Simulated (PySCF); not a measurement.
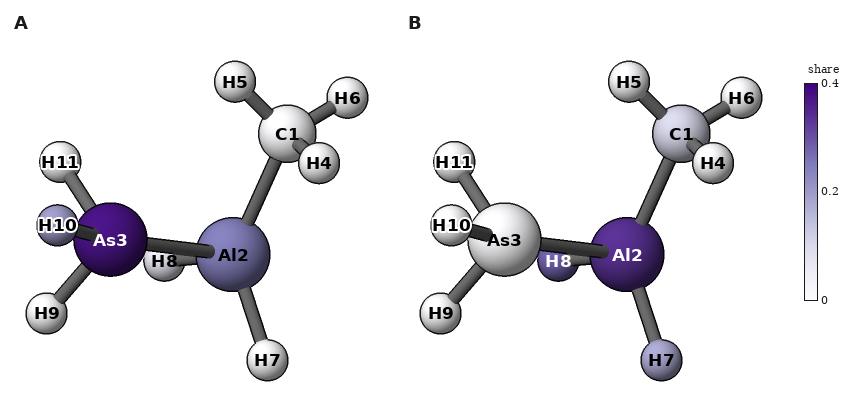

Each panel colours the atoms by their Löwdin share in one orbital (up to four of the largest shares; other atoms are shown as zero). Geometry: a frame of a GFN2-xTB molecular-dynamics simulation, not a minimum. Computed with PBE0/def2-SVPD (PySCF 2.14.0).

The panels show the HOMO, LUMO, in some order. Which is which?

A: LUMO, −1.64 eV; As3 0.37, Al2 0.24, H10 0.20, H8 0.06
B: HOMO, −7.40 eV; Al2 0.34, H8 0.28, H7 0.18, C1 0.11

The TDDFT PBE0/def2-SVPD run behind this (11 atoms in its input) needed 8.9 s of wall time on one thread of Arm Neoverse V1, with a peak memory of 0.67 GiB. The host was shared with other jobs.
